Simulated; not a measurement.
C3H8Si2: several calculations on one system

## 1. Relaxation

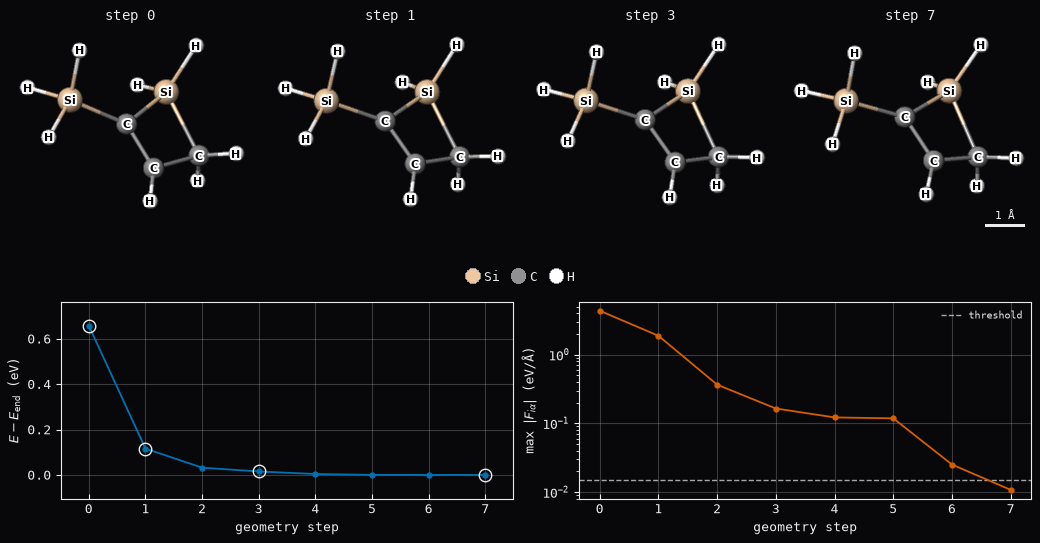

Frames of a relaxation of C₃H₈Si₂, marked on the history of the run. Style: ball-and-stick. Shown at a tilt.

The run was meant to prepare an end point of a later path (torsion) calculation, from a guessed geometry; whether the relaxed structure still is that end point isn't judged here.

Level of theory: RKS PBE0-D4/def2-SVP.

Input file:
```yaml
crystal:
  periodic: [false, false, false]
  atoms:
    - { symbol: Si, position_ang: [-1.9524, 0.8534, 0.3093] }
    - { symbol: C, position_ang: [-0.3895, -0.0141, 0.0127] }
    - { symbol: C, position_ang: [-0.0676, -1.282, -0.3057] }
    - { symbol: C, position_ang: [1.5782, -1.1573, -0.3433] }
    - { symbol: Si, position_ang: [1.3461, 0.6551, 0.0655] }
    - { symbol: H, position_ang: [-2.0243, 1.4868, 1.6646] }
    - { symbol: H, position_ang: [-2.1102, 2.006, -0.6785] }
    - { symbol: H, position_ang: [-3.1098, -0.0129, 0.1354] }
    - { symbol: H, position_ang: [-0.652, -2.1529, -0.4209] }
    - { symbol: H, position_ang: [1.9644, -1.3547, -1.2923] }
    - { symbol: H, position_ang: [2.0352, -1.7481, 0.4352] }
    - { symbol: H, position_ang: [1.7947, 1.0533, 1.4687] }
    - { symbol: H, position_ang: [1.6077, 1.6327, -1.036] }
basis:
  gaussian: { orbitals: def2-SVP }
hamiltonian:
  xc: pbe0
  dispersion: d4
relax:
  f_tol: 0.015
  max_steps: 40
```

Command:
```bash
dft run input.yaml --threads 2 --pin off --max-ram 3072MiB --backend cpu --events-out ev --progress --plain --runs-dir out
```

### Describe the path.

The energy falls by 0.658 eV in 7 geometry steps. Largest force component: 4.4 eV/Å at the start, 0.011 eV/Å at the end. The atom that moves furthest after the best rigid fit is H13 (0.31 Å). Largest moves by element: H 0.31 Å, C 0.21 Å, Si 0.12 Å. Near-neighbour distances that change, for instance: C3–C4 1.651 → 1.515 Å, C4–H10 1.043 → 1.103 Å, C3–H9 1.055 → 1.103 Å, Si1–C2 1.812 → 1.857 Å. Bond angles that change, for instance: Si1–C2–Si5 128.9° → 142.3°, C2–C3–C4 99.9° → 110.2°, H12–Si5–H13 117.1° → 108.1°. From step 0 to 1: H13 moves most (0.16 Å), energy −0.542 eV. From step 1 to 3: H8 moves most (0.08 Å), energy −0.101 eV. From step 3 to 7: H8 moves most (0.15 Å), energy −0.015 eV.

## 2. Relaxation

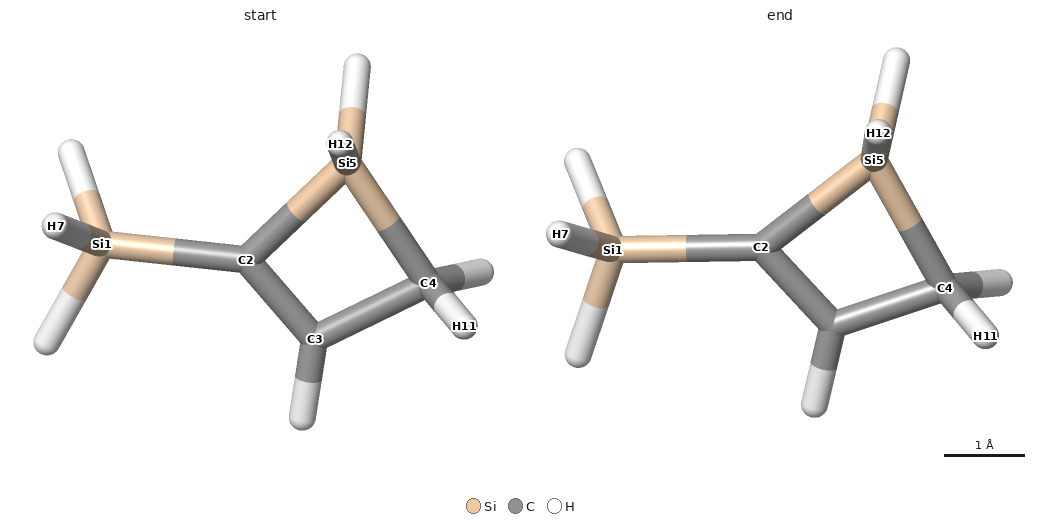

The structure of C3H8Si2 before (left) and after (right) a relaxation, at one scale.

Style: stick. Shown at a tilt.

The run was meant to prepare an end point of a later path (torsion) calculation, from a guessed geometry; whether the relaxed structure still is that end point isn't judged here.

All numbers below come from RKS PBE0-D4/def2-SVP. Set-up: no spin polarisation; force threshold 0.015 eV/Å; at most 40 steps.

**Summarise the run.**

The atom that moves furthest after the best rigid fit is an H atom (0.29 Å). Largest moves by element: H 0.29 Å, C 0.21 Å, Si 0.13 Å. Among the contacts that change: C–C 1.651 → 1.515 Å, C–H 1.043 → 1.103 Å, C–Si 1.812 → 1.857 Å, H–Si 1.456 → 1.496 Å. Bond angles that change, for instance: Si–C–Si 128.9° → 142.3°, C–C–C 99.9° → 110.2°, H–Si–H 117.1° → 108.1°. After 7 geometry steps the energy has fallen by 63.2 kJ/mol. The largest force component goes from 4.5 to 0.0071 eV/Å.

## 3. Path

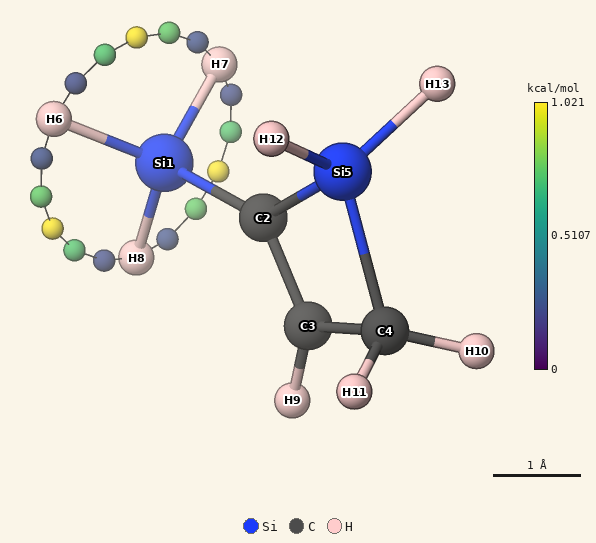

A nudged-elastic-band calculation for C3H8Si2. Images are numbered from 0 (start) to 6 (end). The start is drawn whole; smaller spheres mark the moving atoms (H) in the later images, joined by lines and coloured by the energy of the image relative to the start. Style: ball-and-stick. Shown from a free direction.

Computed with RKS PBE0-D4/def2-SVP. Set-up: 5 movable images; climbing image; force threshold 0.05 eV/Å; iteration limit 60; starting path through a guess of the saddle point.

Describe the path and its energy.

The motion is a rotation about the Si1–C2 bond by about 120°. No bond forms or breaks between the ends. The barrier is about 1.02 kcal/mol in both directions, with image 3 at the top; the ends have the same energy. The band converged in 8 iterations. The largest component of the band force went from 4.3 to 0.023 eV/Å. The climbing image converged on the top of the path. Its vibrational analysis gives one imaginary mode (100i cm⁻¹), as a transition state must have.

Wall time of the runs: PBE0-D4/def2-SVP relaxation (2 runs, 13 atoms), 28 s each; PBE0-D4/def2-SVP path search (13 atoms), 2.4 min; PBE0-D4/def2-SVP vibrational analysis, 3 min. They ran on 2 threads of Arm Neoverse V1. This isn't a like-for-like benchmark. The hosts were shared, so the times are rough. The program was a development build.
